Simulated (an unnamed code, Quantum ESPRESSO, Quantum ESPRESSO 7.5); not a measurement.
## Work function of Ir(100), 5 layers, one monolayer of Au on hollow sites

Aim: the work function of each face of Ir(100), 5 layers, one monolayer of Au on hollow sites, and how it moves with functional, pseudopotentials and boundary condition.

Main program and level: Quantum ESPRESSO 7.5; plane-wave DFT, PBE, GBRV ultrasoft pseudopotentials (geometry and cross-check by the unnamed code with PAW datasets; geometry under PBE).

### 1. The structure

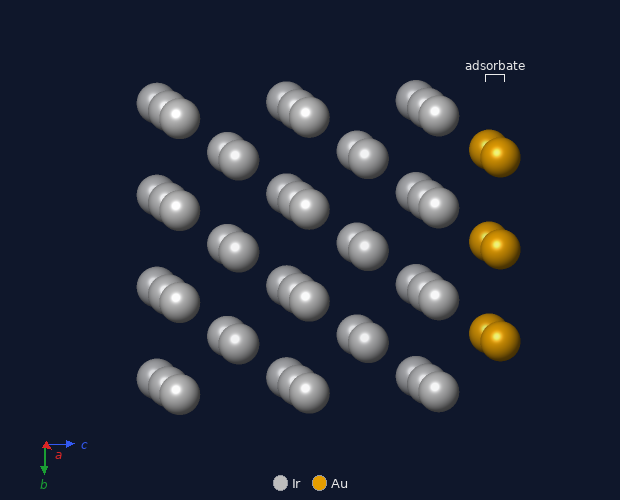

The cell as given, from the side, with the c axis across the page (iridium light grey, gold orange). 2×3×1 cells are drawn. Some periodic images of atoms are drawn too.

The cell holds 6 atoms: 5 Ir and 1 Au. Its edges and angles: a = 2.715 Å, b = 2.715 Å, c = 26.680 Å, α = 90.0°, β = 90.0°, γ = 90.0°. It derives from Ir. Vacuum lies along c.

### 2. Relaxation with the unnamed code

A relaxation in the unnamed code fixes the structure of this slab for the runs on it.

The input, input.yaml:

```yaml
crystal:
  lattice:
    - [2.7152900398, 0.0, 0.0]
    - [0.0, 2.7152900398, 0.0]
    - [0.0, 0.0, 26.68]
  atoms:
    - { symbol: Ir, position: [0.0, 0.0, 0.3110944528] }
    - { symbol: Ir, position: [0.5, 0.5, 0.3830584708] }
    - { symbol: Ir, position: [0.0, 0.0, 0.4550224888] }
    - { symbol: Ir, position: [0.5, 0.5, 0.5269865067] }
    - { symbol: Ir, position: [0.0, 0.0, 0.5989505247] }
    - { symbol: Au, position: [0.5, 0.5, 0.6737864373] }
kpoints:
  mp_grid: { grid: [10, 10, 1] }
hamiltonian:
  xc: pbe
scf:
  occupations: { method: fermi_dirac, width: 0.1 }
  convergence: { dr2_threshold: 1.0e-08 }
efield:
  axis: 3
  dipole_correction: true
  ramp_position: 0.97
  ramp_width: 0.04
relax:
  f_tol: 0.01
  constraints: [{ sites: [0, 1, 2] }]
output:
  write_potential: true
  write_density: true
  volumetric_format: npy
```

Run with:

```sh
$ dft run input.yaml --threads 4 --pin off --max-ram 8192MiB --backend cpu --events-out ev --progress --plain --runs-dir out
```

Numbers of over 12 decimals in the logs are rounded to 6 here.

The program printed:

```text
Engine: dft, aarch64-unknown-linux-gnu
Pseudopotentials: kind: paw
Pseudopotential: Ir, paw, valence charge 17, recommended cutoff 420 eV (normal), Ir.paw
Pseudopotential: Au, paw, valence charge 19, recommended cutoff 420 eV (normal), Au.paw
Functional definition: PBE
  parameter kappa = 0.804
  parameter beta = 0.066725
  exchange = pbe_x(kappa = kappa, mu = beta*pi^2/3)
  correlation = pbe_c(beta = beta)
Crystal: 6 atoms, lattice volume = 196.706 Å³
Basis set: ecut = 420 eV, 3917 PW (Γ), exchange–correlation on 40×40×360 points (8 copies of the dense FFT grid, shifted against one another)
Bands: 63, of which v1, the nominal top of the filled ones, is band 52 counted from 1 (51 counted from 0)
Symmetry: 8 space group operations
Space group: P4mm (ITA 99), of the structure as read, at distance tolerance 5.8e-5 Å
k-points: 21 of 100
Non-local potential: Ir, projectors of the file, l = 0: 3, l = 1: 2, l = 2: 2, l = 3: 1
Non-local potential: Au, projectors of the file, l = 0: 3, l = 1: 2, l = 2: 2, l = 3: 1
PAW form: soft (Blöchl's): semilocal exchange-correlation on the pseudo side does not see the compensation charge
PAW one-centre angular grid: Ir, 590 points (default); XC on 64 Gauss nodes
PAW one-centre angular grid: Au, 590 points (default); XC on 64 Gauss nodes
Initial density: superposition of atomic densities (neutral atoms: chi_scale 0, normalization atom), corrected by the library's trained network
Initial wavefunctions: pseudopotential atomic-orbital guess
Functional: x = pbe(κ = 0.804, μ = 0.219515), c = pbe(β = 0.066725)
SCF iter   1: F=—  HF=-72823.887491 eV  |F-HF|=—  |Δ(HF+E_count)|=         —  Δρ=1.49e-2  dr2=1.13e1  ethr=1.77e-3  p=0.043 e·Å  D=3.99e-2 V/Å  ΔV_dip=-1.07 eV  dr2_dipole=3.83e0  V_vac-E_F(+/−)=4.12/5.19 eV  ⟨swp⟩=8.1  Hψ=5724  notcnv=0  defer=7
efield: sawtooth ramp at fractional position 0.9700 (set: `efield.ramp_position`, or a place that a band, a saddle search or an elastic batch's reference lends), width 0.0400; the density the first Hamiltonian is built on has a dipole p = 0.043 e·Å; the dipole correction subtracts the counter field D = 3.99e-2 V/Å, which shifts the + side's vacuum level by -1.07 eV against the − side's; the planar-averaged density in the ramp window peaks in size at 1.4e-5 e/Å³
preconditioner: auto → LDOS  [metal: Δε(μ)=0.003 eV  Ē_g=7.074 eV  σ=0.100 eV  W_gap=0.01  n_scr=48 (ndim 8)  ℏωp=19.8 eV  f_vac=0.512  D(μ)=5.86/eV (n_scr^D=22)  β→1.0]
SCF iter   2: F=—  HF=-72823.639022 eV  |F-HF|=—  |Δ(HF+E_count)|=   2.48e-1  Δρ=4.66e-3  dr2=1.66e-1  ethr=1.77e-3  p=0.015 e·Å  D=1.39e-2 V/Å  ΔV_dip=-0.37 eV  dr2_dipole=4.97e-2  V_vac-E_F(+/−)=5.09/5.46 eV  ⟨swp⟩=2.7  Hψ=1684  notcnv=0  defer=22
SCF iter   3: F=—  HF=-72823.637144 eV  |F-HF|=—  |Δ(HF+E_count)|=   1.88e-3  Δρ=2.12e-3  dr2=4.45e-2  ethr=1.59e-4  p=0.019 e·Å  D=1.74e-2 V/Å  ΔV_dip=-0.46 eV  dr2_dipole=5.02e-3  V_vac-E_F(+/−)=5.00/5.47 eV  ⟨swp⟩=2.1  Hψ=2079  notcnv=0  defer=23
SCF iter   4: F=—  HF=-72823.631474 eV  |F-HF|=—  |Δ(HF+E_count)|=   5.67e-3  Δρ=5.81e-4  dr2=2.18e-3  ethr=4.28e-5  p=0.016 e·Å  D=1.47e-2 V/Å  ΔV_dip=-0.39 eV  dr2_dipole=1.66e-6  V_vac-E_F(+/−)=5.13/5.53 eV  ⟨swp⟩=2.0  Hψ=1976  notcnv=0  defer=23
SCF iter   5: F=—  HF=-72823.631212 eV  |F-HF|=—  |Δ(HF+E_count)|=   2.62e-4  Δρ=1.68e-4  dr2=2.05e-4  ethr=2.09e-6  p=0.017 e·Å  D=1.52e-2 V/Å  ΔV_dip=-0.41 eV  dr2_dipole=6.79e-6  V_vac-E_F(+/−)=5.14/5.54 eV  ⟨swp⟩=3.0  Hψ=2180  notcnv=0  defer=23
SCF iter   6: F=—  HF=-72823.631227 eV  |F-HF|=—  |Δ(HF+E_count)|=   1.49e-5  Δρ=5.63e-5  dr2=3.21e-5  ethr=1.97e-7  p=0.017 e·Å  D=1.52e-2 V/Å  ΔV_dip=-0.41 eV  dr2_dipole=1.03e-6  V_vac-E_F(+/−)=5.14/5.55 eV  ⟨swp⟩=2.1  Hψ=1900  notcnv=0  defer=23
SCF iter   7: F=—  HF=-72823.631172 eV  |F-HF|=—  |Δ(HF+E_count)|=   5.54e-5  Δρ=2.23e-5  dr2=2.61e-6  ethr=3.09e-8  p=0.017 e·Å  D=1.53e-2 V/Å  ΔV_dip=-0.41 eV  dr2_dipole=1.92e-7  V_vac-E_F(+/−)=5.15/5.56 eV  ⟨swp⟩=2.0  Hψ=1866  notcnv=0  defer=23
SCF iter   8: F=—  HF=-72823.630919 eV  |F-HF|=—  |Δ(HF+E_count)|=   2.53e-4  Δρ=8.04e-6  dr2=4.79e-7  ethr=2.51e-9  p=0.017 e·Å  D=1.54e-2 V/Å  ΔV_dip=-0.41 eV  dr2_dipole=5.15e-8  V_vac-E_F(+/−)=5.15/5.56 eV  ⟨swp⟩=2.6  Hψ=2101  notcnv=0  defer=23
SCF iter   9: F=—  HF=-72823.630919 eV  |F-HF|=—  |Δ(HF+E_count)|=   2.74e-7  Δρ=2.94e-6  dr2=3.79e-8  ethr=4.61e-10  p=0.017 e·Å  D=1.54e-2 V/Å  ΔV_dip=-0.41 eV  dr2_dipole=2.00e-11  V_vac-E_F(+/−)=5.15/5.56 eV  ⟨swp⟩=2.2  Hψ=1930  notcnv=0  defer=23
SCF iter  10: F=-72823.630919 eV  HF=-72823.630919 eV  |F-HF|=1.11e-8  |Δ(HF+E_count)|=   3.17e-8  Δρ=8.13e-7  dr2=3.84e-9  ethr=9.62e-12  p=0.017 e·Å  D=1.54e-2 V/Å  ΔV_dip=-0.41 eV  dr2_dipole=1.22e-12  V_vac-E_F(+/−)=5.15/5.56 eV  ⟨swp⟩=11.0  Hψ=9599  notcnv=0
SCF 1 converged in 10 iterations: F = -72823.630919 eV  dr2 = 3.84e-9
  greatest PAW one-centre occupation: 1.000 electrons in one spin orbital (limit 2), on the Au atom at site 5 (counted from 0), in its partial waves of l = 0
relax step   1: F+E_penalty+E_count = -72823.63091924 eV  Δ(F+E_penalty+E_count) = +0.000e0 eV  max|allowed force component| = 1.510e0 eV/Å  Δτ_max = 0.0000 Å  (10 SCF iters, accepted)
Initial density: handed on by an earlier stage of this run
Initial wavefunctions: those handed on with the density
iter 1 solved again at ethr=1.82e-4 eV; its pass at ethr=3.10e-3 eV (dr2=1.89e-1 eV) is discarded
SCF iter   1: F=—  HF=-72823.761883 eV  |F-HF|=—  |Δ(HF+E_count)|=         —  Δρ=8.24e-3  dr2=2.03e-1  ethr=1.82e-4  p=0.017 e·Å  D=1.54e-2 V/Å  ΔV_dip=-0.41 eV  dr2_dipole=1.30e-2  V_vac-E_F(+/−)=5.15/5.56 eV  ⟨swp⟩=1.9  Hψ=5590  notcnv=0  defer=17
efield: sawtooth ramp at fractional position 0.9700 (set: `efield.ramp_position`, or a place that a band, a saddle search or an elastic batch's reference lends), width 0.0400; the density the first Hamiltonian is built on has a dipole p = 0.017 e·Å; the dipole correction subtracts the counter field D = 1.54e-2 V/Å, which shifts the + side's vacuum level by -0.41 eV against the − side's; the planar-averaged density in the ramp window peaks in size at 7.6e-6 e/Å³
preconditioner: auto → LDOS  [metal: Δε(μ)=0.032 eV  Ē_g=7.026 eV  σ=0.100 eV  W_gap=0.08  n_scr=48 (ndim 8)  ℏωp=19.8 eV  f_vac=0.505  D(μ)=5.55/eV (n_scr^D=18)  β→1.0]
SCF iter   2: F=—  HF=-72823.765531 eV  |F-HF|=—  |Δ(HF+E_count)|=   3.65e-3  Δρ=5.78e-3  dr2=1.82e-1  ethr=1.82e-4  p=0.021 e·Å  D=1.95e-2 V/Å  ΔV_dip=-0.52 eV  dr2_dipole=9.01e-4  V_vac-E_F(+/−)=5.02/5.54 eV  ⟨swp⟩=2.9  Hψ=2744  notcnv=0  defer=17
[...]
SCF iter   4: F=—  HF=-72823.759233 eV  |F-HF|=—  |Δ(HF+E_count)|=   1.28e-3  Δρ=2.24e-4  dr2=2.46e-4  ethr=5.64e-6  p=0.014 e·Å  D=1.25e-2 V/Å  ΔV_dip=-0.33 eV  dr2_dipole=3.49e-8  V_vac-E_F(+/−)=5.21/5.55 eV  ⟨swp⟩=2.6  Hψ=2020  notcnv=0  defer=23
SCF iter   5: F=—  HF=-72823.759192 eV  |F-HF|=—  |Δ(HF+E_count)|=   4.12e-5  Δρ=6.30e-5  dr2=2.23e-5  ethr=2.36e-7  p=0.014 e·Å  D=1.25e-2 V/Å  ΔV_dip=-0.33 eV  dr2_dipole=3.80e-10  V_vac-E_F(+/−)=5.21/5.54 eV  ⟨swp⟩=2.0  Hψ=2059  notcnv=0  defer=23
SCF iter   6: F=—  HF=-72823.759185 eV  |F-HF|=—  |Δ(HF+E_count)|=   7.27e-6  Δρ=1.69e-5  dr2=8.26e-7  ethr=2.14e-8  p=0.014 e·Å  D=1.25e-2 V/Å  ΔV_dip=-0.33 eV  dr2_dipole=5.30e-8  V_vac-E_F(+/−)=5.21/5.54 eV  ⟨swp⟩=2.1  Hψ=2101  notcnv=0  defer=23
SCF iter   7: F=—  HF=-72823.758919 eV  |F-HF|=—  |Δ(HF+E_count)|=   2.66e-4  Δρ=5.83e-6  dr2=1.02e-7  ethr=7.94e-10  p=0.014 e·Å  D=1.25e-2 V/Å  ΔV_dip=-0.33 eV  dr2_dipole=2.49e-9  V_vac-E_F(+/−)=5.21/5.54 eV  ⟨swp⟩=2.9  Hψ=2353  notcnv=0  defer=23
SCF iter   8: F=—  HF=-72823.758919 eV  |F-HF|=—  |Δ(HF+E_count)|=   1.57e-7  Δρ=1.51e-6  dr2=1.13e-8  ethr=9.77e-11  p=0.014 e·Å  D=1.25e-2 V/Å  ΔV_dip=-0.33 eV  dr2_dipole=4.07e-10  V_vac-E_F(+/−)=5.21/5.54 eV  ⟨swp⟩=2.3  Hψ=2106  notcnv=0  defer=23
SCF iter   9: F=-72823.758919 eV  HF=-72823.758919 eV  |F-HF|=3.51e-9  |Δ(HF+E_count)|=   1.22e-8  Δρ=5.71e-7  dr2=8.13e-10  ethr=9.62e-12  p=0.014 e·Å  D=1.25e-2 V/Å  ΔV_dip=-0.33 eV  dr2_dipole=3.46e-11  V_vac-E_F(+/−)=5.21/5.54 eV  ⟨swp⟩=10.2  Hψ=9333  notcnv=0
SCF 3 converged in 9 iterations: F = -72823.758919 eV  dr2 = 8.13e-10
relax step   3: F+E_penalty+E_count = -72823.75891879 eV  Δ(F+E_penalty+E_count) = -2.933e-2 eV  max|allowed force component| = 1.811e-1 eV/Å  Δτ_max = 0.1022 Å  (9 SCF iters, accepted)
[...]
relax step   4: F+E_penalty+E_count = -72823.76238316 eV  Δ(F+E_penalty+E_count) = -3.464e-3 eV  max|allowed force component| = 1.992e-2 eV/Å  Δτ_max = 0.0325 Å  (8 SCF iters, accepted)
SCF iter   1: F=—  HF=-72823.762719 eV  |F-HF|=—  |Δ(HF+E_count)|=         —  Δρ=2.13e-4  dr2=1.78e-4  ethr=1.69e-6  p=0.014 e·Å  D=1.25e-2 V/Å  ΔV_dip=-0.33 eV  dr2_dipole=3.56e-5  V_vac-E_F(+/−)=5.21/5.55 eV  ⟨swp⟩=2.9  Hψ=2706  notcnv=0  defer=25
efield: sawtooth ramp at fractional position 0.9700 (set: `efield.ramp_position`, or a place that a band, a saddle search or an elastic batch's reference lends), width 0.0400; the density the first Hamiltonian is built on has a dipole p = 0.014 e·Å; the dipole correction subtracts the counter field D = 1.25e-2 V/Å, which shifts the + side's vacuum level by -0.33 eV against the − side's; the planar-averaged density in the ramp window peaks in size at 4.0e-6 e/Å³
preconditioner: auto → LDOS  [metal: Δε(μ)=0.036 eV  Ē_g=6.965 eV  σ=0.100 eV  W_gap=0.09  n_scr=48 (ndim 8)  ℏωp=19.8 eV  f_vac=0.504  D(μ)=5.89/eV (n_scr^D=30)  β→1.0]
SCF iter   2: F=—  HF=-72823.762719 eV  |F-HF|=—  |Δ(HF+E_count)|=   1.74e-7  Δρ=1.48e-4  dr2=1.36e-4  ethr=1.71e-7  p=0.014 e·Å  D=1.27e-2 V/Å  ΔV_dip=-0.34 eV  dr2_dipole=9.30e-6  V_vac-E_F(+/−)=5.21/5.55 eV  ⟨swp⟩=2.9  Hψ=2702  notcnv=0  defer=25
SCF iter   3: F=—  HF=-72823.762703 eV  |F-HF|=—  |Δ(HF+E_count)|=   1.65e-5  Δρ=4.06e-5  dr2=7.59e-6  ethr=1.31e-7  p=0.014 e·Å  D=1.25e-2 V/Å  ΔV_dip=-0.33 eV  dr2_dipole=3.89e-7  V_vac-E_F(+/−)=5.21/5.55 eV  ⟨swp⟩=2.4  Hψ=2256  notcnv=0  defer=25
SCF iter   4: F=—  HF=-72823.762433 eV  |F-HF|=—  |Δ(HF+E_count)|=   2.70e-4  Δρ=6.81e-6  dr2=2.42e-7  ethr=7.30e-9  p=0.014 e·Å  D=1.25e-2 V/Å  ΔV_dip=-0.33 eV  dr2_dipole=1.06e-8  V_vac-E_F(+/−)=5.21/5.55 eV  ⟨swp⟩=3.0  Hψ=2306  notcnv=0  defer=25
SCF iter   5: F=—  HF=-72823.762433 eV  |F-HF|=—  |Δ(HF+E_count)|=   3.58e-9  Δρ=2.09e-6  dr2=5.49e-8  ethr=2.33e-10  p=0.014 e·Å  D=1.25e-2 V/Å  ΔV_dip=-0.33 eV  dr2_dipole=4.17e-10  V_vac-E_F(+/−)=5.21/5.55 eV  ⟨swp⟩=2.1  Hψ=2301  notcnv=0  defer=25
SCF iter   6: F=-72823.762433 eV  HF=-72823.762433 eV  |F-HF|=4.69e-9  |Δ(HF+E_count)|=   1.37e-8  Δρ=8.18e-7  dr2=4.69e-9  ethr=9.62e-12  p=0.014 e·Å  D=1.25e-2 V/Å  ΔV_dip=-0.33 eV  dr2_dipole=5.64e-11  V_vac-E_F(+/−)=5.21/5.55 eV  ⟨swp⟩=9.1  Hψ=10035  notcnv=0
SCF 5 converged in 6 iterations: F = -72823.762433 eV  dr2 = 4.69e-9
relax step   5: F+E_penalty+E_count = -72823.76243300 eV  Δ(F+E_penalty+E_count) = -4.984e-5 eV  max|allowed force component| = 1.760e-3 eV/Å  Δτ_max = 0.0053 Å  (6 SCF iters, accepted)
NSCF: frozen V_eff on 21 k-points
the band table was solved once a step of the walk had ended and its energy, with any forces and stress, was formed, with the checks that follow a solve (6764 applications of the Hamiltonian). They found nothing against the state; the energy, forces and stress were not computed again (output.eigenvalues in the input reference)
WARN: The output density's exchange-correlation potential varies sharply where the density is thin. Do not read a vacuum level from v_tot or v_xc, or from such a field of the output density. On a cell that repeats whose density bears no net charge and no dipole along the vacuum's axis use v_es (v_loc + v_h of the components); under efield.dipole_correction with no amplitude use v_es + v_field, which holds any externa [...]
SCF converged after 6 iterations
Free energy (F): -72823.762433 eV
Harris-Foulkes:  -72823.762433 eV  (|F-HF|=4.69e-9)
Internal energy: -72823.567153 eV  (E = F + TS)
E sigma→0 (E₀):  -72823.664793 eV
Entropy (-TS):   -0.195280 eV (-32.547 meV/atom)
Fermi energy:    8.031262 eV
Dipole field:    D = 0.012473 V/Å  (p = 0.013559 e·Å, saw-weighted, corrected)
Work function:   Φ+ = 5.2144 eV   Φ− = 5.5472 eV
Levels:          The Fermi level and band energies are counted from a zero that moves with the ramp; work functions are not
--- Per-component energies (eV) ---
  E_band       = -2335.289514
  E_kinetic    = 3716.384794
  E_local      = -190348.199029  (includes V_loc(G=0)·N_el)
  E_nonlocal   = 438.345102
  E_hartree    = 93575.627007
  E_xc         = -1564.949137
  E_vxc        = -1771.657615  (∫ρ·V_xc dr)
  E_paw        = -55823.831669  (= ΣΔE_a)
  E_vpaw       = -1521.199115  (= ΣTr[D̂ρ^β])
  E_aug_tail   = 0.001688  (compensation charges beyond the density's cutoff)
  E_efield     = 0.000085  (sawtooth field / dipole correction)
  E_vefield    = -0.235233  (∫n·V_field dr)
  E_ewald      = 77183.054006
  E_smearing   = -0.195280  (= −TS)
  E_closure    = -0.000000  (closes the sum)
  Σ components = -72823.762433   (vs F -72823.762433, Δ=0.00e0)
--- Forces (eV/Å), atoms counted from 1 ---
  atom   1  Ir     0.00000000    -0.00000000     0.63350181
  atom   2  Ir    -0.00000000    -0.00000000    -0.98829007
  atom   3  Ir     0.00000000     0.00000000     0.35371561
  atom   4  Ir     0.00000000    -0.00000000     0.00176036
  atom   5  Ir     0.00000000     0.00000000     0.00020526
  atom   6  Au    -0.00000000     0.00000000    -0.00090275
  max |Σ_I F_I| component: 9.79e-6 eV/Å
--- Band table (eV; the first three rows and the last of 21) ---
  k-point 0: bands = [... 48 lower, 6.8556, 6.8556, 7.0769, 7.4645, 8.2122, 8.2603, 8.2603, 8.4399, ... 7 higher]
  k-point 1: bands = [... 48 lower, 6.6795, 6.9206, 7.3003, 7.5140, 7.5608, 7.6833, 8.2784, 8.4868, ... 7 higher]
  k-point 2: bands = [... 48 lower, 6.4402, 6.9004, 6.9638, 7.1357, 7.4443, 7.8504, 8.1403, 8.4363, ... 7 higher]
  k-point 20: bands = [... 48 lower, 8.6513, 9.4513, 9.5497, 9.6025, 9.9635, 10.3068, 10.8791, 10.8791, ... 7 higher]
--- Relaxed structure (5 steps of the walk, 5 accepted, 0 SCFs on fresh bases) ---
  F+E_penalty+E_count = -72823.76243300 eV   max|allowed force component| = 1.760e-3 eV/Å
  atoms:
    - { symbol: Ir, position: [0.0, 0.0, 0.3110944528] }
    - { symbol: Ir, position: [0.500000, 0.500000, 0.3830584708] }
    - { symbol: Ir, position: [0.0, 0.0, 0.455022] }
    - { symbol: Ir, position: [0.500000, 0.500000, 0.529330] }
    - { symbol: Ir, position: [5.737074594455686e-19, 0, 0.599251] }
    - { symbol: Au, position: [0.500000, 0.500000, 0.681343] }
```

Run time: 34 s. Hardware: 4 threads of Arm Neoverse V1, shared host; peak memory 0.65 GiB.

Relaxation path:

```csv
step,energy less that of the first step (eV),largest force component (eV/Å)
1,0.0000,1.5104
2,-0.0987,1.0204
3,-0.1280,0.1811
4,-0.1315,0.0199
5,-0.1315,0.0018
```

Forces are held to the 8 operations that the run works with; a distortion that breaks them can't arise in this run.

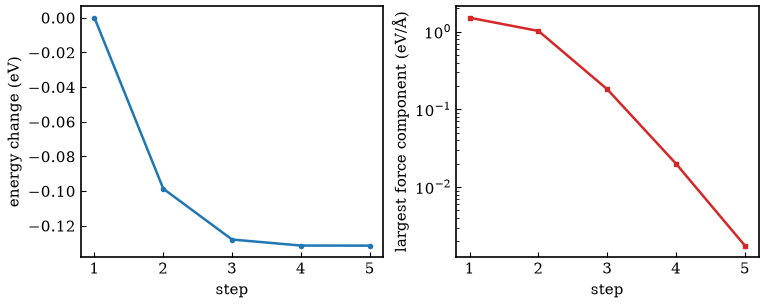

Energy and largest force along the relaxation.

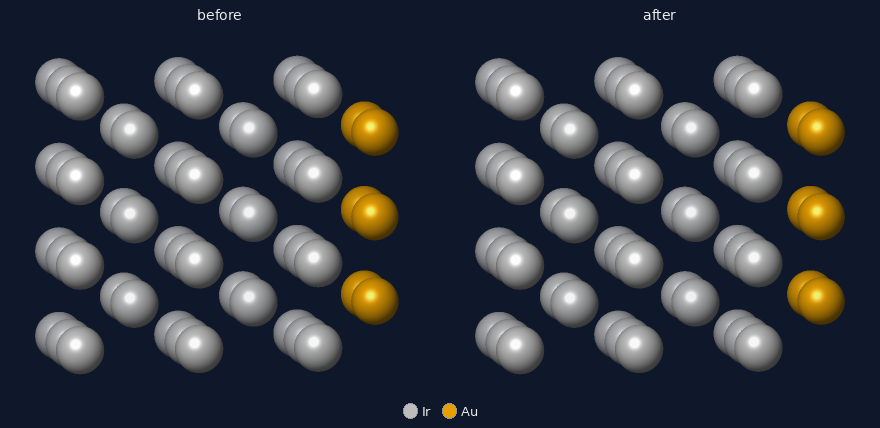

The structure before and after the relaxation, drawn at the same scale.

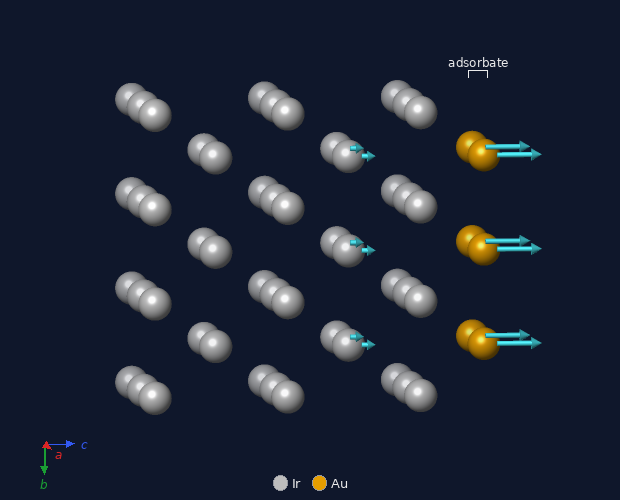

Displacements in the relaxation, exaggerated; the longest in the cell stands for 0.20 Å. 2×3×1 cells are drawn. Some periodic images of atoms are drawn too.

The atoms that moved most (Å):

```csv
atom,dx,dy,dz,length
Au6,0.000,0.000,0.202,0.202
Ir4,0.000,0.000,0.063,0.063
Ir5,0.000,0.000,0.008,0.008
```

The relaxation lowers the energy by 22 meV an atom. Held were the atoms numbered 1, 2 and 3; the forces quoted are those on the free ones.

Read from the output:

* free energy: -72823.7624 eV
* energy at zero smearing: -72823.6648 eV
* smearing term TS: 0.1953 eV
* Fermi energy: 8.031 eV
* symmetry operations: 8
* work function of the upper face: 5.214 eV
* work function of the lower face: 5.547 eV
* dipole along the normal: 0.01356 e·Å

(Continued in part 2 of 9.)

[Logs are printed without paths, hosts, clocks, repeated set-up lines and the standing remarks that a program may print on its own settings, such as how far it seeks lower states.]

[Hosts, paths, dates, database ids (printed as entryN), source tags and the programs' standing remarks are cut or masked in the printed files.]

[Maps of the electrostatic potential energy from the unnamed code leave out the sawtooth potential of an applied field or a dipole correction, so their vacuum need not be flat; planar profiles and work functions include it.]
